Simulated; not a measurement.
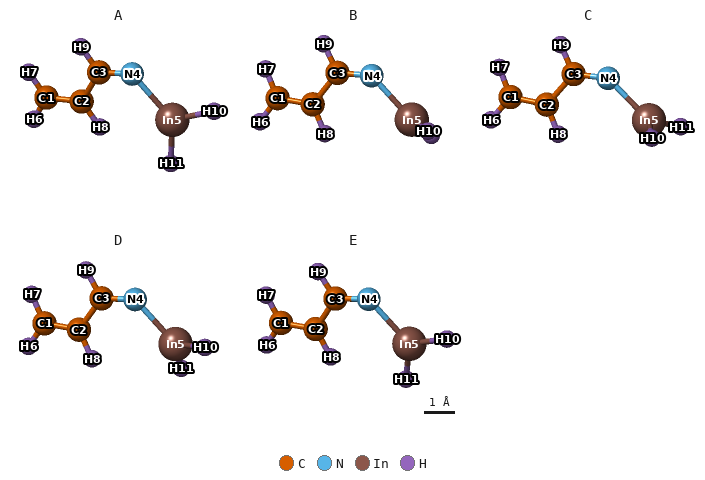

5 geometries from one relaxation of C3H6InN, in shuffled order. Style: ball-and-stick. Shown at a tilt.

The start comes from GFN2-xTB.

Level of theory: RKS PBE0-D4/def2-TZVP. Set-up: force threshold 0.005 eV/Å; at most 150 steps.

**Put them in the order of the run, from the start to the converged end.**

A, E, D, B, C. They are steps 0, 8, 11, 14, 25, at +5.18 kcal/mol, +3.47 kcal/mol, +2.24 kcal/mol, +0.72 kcal/mol relative to the last. After 24 accepted moves (25 points after the start) the energy has fallen by 5.18 kcal/mol. Largest force component: 0.65 eV/Å at the start, 0.0016 eV/Å at the end. The line search rejected the trial step at point 17 of the run, counted from 0. H11 moves most after the best rigid fit: 1.90 Å. By element the largest moves are H 1.90 Å, N 0.57 Å, C 0.39 Å, In 0.23 Å. Near-neighbour distances that change, for instance: N4–In5 2.104 → 2.029 Å, In5–H11 1.759 → 1.713 Å, In5–H10 1.722 → 1.713 Å, C3–H9 1.097 → 1.105 Å. Among the angles between lasting bonds that change: N4–In5–H11 132.1° → 115.0°, C3–N4–In5 125.3° → 141.0°, H10–In5–H11 116.8° → 129.1°. Among other motions, groups turn about N4–In5 by about 90°.

Time and hardware: the PBE0-D4/def2-TZVP relaxation behind this (11 atoms in its input) took 1.7 min (wall time) on 4 threads of Arm Neoverse V1. Launch command: `dft run in.yaml --threads 4 --pin off --events-out ev --progress --plain --max-ram 10444MiB`. The host was shared with other jobs. The program was a development build.
